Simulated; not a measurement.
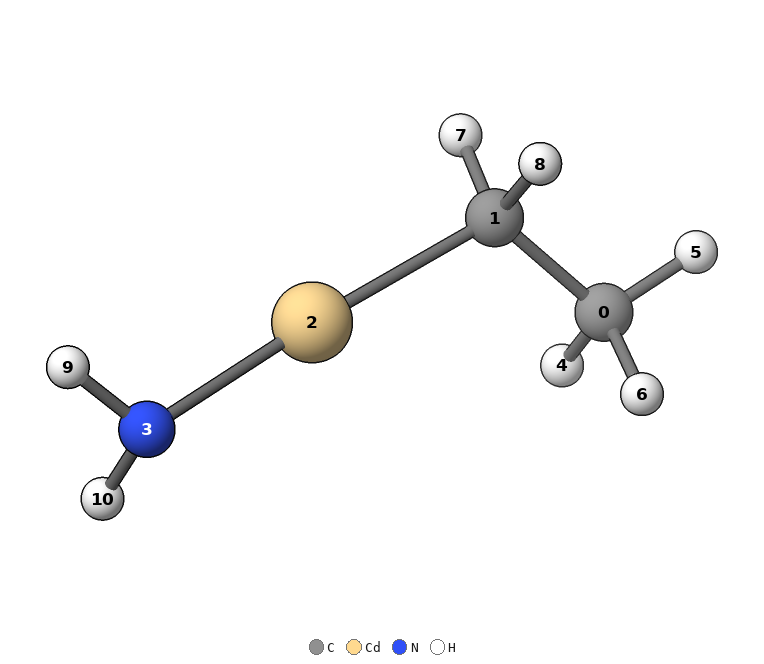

The picture shows the input geometry. Atoms are numbered from 0, in the order of the input.

Input:

```yaml
crystal:
  periodic: [false, false, false]
  atoms:
    - {symbol: C, position_ang: [-0.980661, 1.393506, 0.889829]}
    - {symbol: C, position_ang: [-0.639759, -0.090600, 0.970443]}
    - {symbol: Cd, position_ang: [0.644643, -0.792691, -0.550404]}
    - {symbol: N, position_ang: [1.993834, -1.383798, -1.934837]}
    - {symbol: H, position_ang: [-1.487578, 1.648630, -0.044487]}
    - {symbol: H, position_ang: [-1.645604, 1.696948, 1.706623]}
    - {symbol: H, position_ang: [-0.089809, 2.023661, 0.953019]}
    - {symbol: H, position_ang: [-1.550136, -0.695085, 0.932276]}
    - {symbol: H, position_ang: [-0.159281, -0.320325, 1.925938]}
    - {symbol: H, position_ang: [2.141927, -2.385453, -1.968205]}
    - {symbol: H, position_ang: [1.772405, -1.094775, -2.880196]}
basis:
  gaussian: {orbitals: def2-SVP}
hamiltonian: {xc: {name: BLYP}}
md: {timestep: 2 fs, n_steps: 50, ensemble: nvt_langevin, temperature: 500, initial_velocities: maxwell_boltzmann, friction: 0.01, seed: 893}
```

Command:

```sh
dft run in.yaml --threads 4 --pin off --events-out ev --progress --plain --max-ram 10444MiB
```

Result (its end):

```
mean field -8235.44183881 eV, -302.6469053933 hartree, gradient 1.8e-5 eV, S^2 0.000000; 1 other end points of the search recorded, 0 dependent functions left out
the calculation of the forces begins
reference -8235.44219402 eV, -302.6469184469 hartree; 23, 23 occupied and 85, 85 virtual orbitals, 1202 factors
md step    50: t =   100.00 fs  T =   441.3 K  F+E_penalty+E_count = -8235.44183881 eV  E_kin = 0.627487 eV  (30 SCF iters)
Total energy: -8235.44219402 eV, -302.6469184469 hartree
Atom 0 at    -1.265865     1.094401     0.968755 Å, force    -0.057982    -1.495820     0.964559 eV/Å
Atom 1 at    -0.601128    -0.335409     0.788347 Å, force    -2.012865    -0.865090     1.635845 eV/Å
Atom 2 at     0.863499    -0.908299    -0.548697 Å, force     0.685671    -0.258400    -0.975180 eV/Å
Atom 3 at     2.240202    -1.511023    -1.982169 Å, force     1.254044     0.397016     1.370587 eV/Å
Atom 4 at    -1.647945     1.548810     0.035624 Å, force     0.159726     0.057287    -0.004085 eV/Å
Atom 5 at    -2.140196     0.911521     1.673254 Å, force     0.413821     0.460171    -0.554707 eV/Å
Atom 6 at    -0.568442     1.755766     1.518021 Å, force    -0.020435     0.291500    -0.284506 eV/Å
Atom 7 at    -1.455783    -1.090672     0.539935 Å, force     0.900427     0.901614     0.014227 eV/Å
Atom 8 at    -0.313177    -0.760076     1.832044 Å, force    -0.062032     0.735421    -1.120119 eV/Å
Atom 9 at     3.160796    -1.666133    -1.419014 Å, force    -1.548693    -0.165597    -1.393080 eV/Å
Atom 10 at     1.997811    -2.343378    -2.544659 Å, force     0.288318    -0.058102     0.346459 eV/Å
Dipole moment:    -0.071351    -0.140359     0.198838 e Å
```

The run converged.

Cost: the run behind this (11 atoms in its input) took 54 s of wall time on 4 threads of Intel Xeon Platinum 8259CL. The host was shared, so the time is rough. The program was a development build.
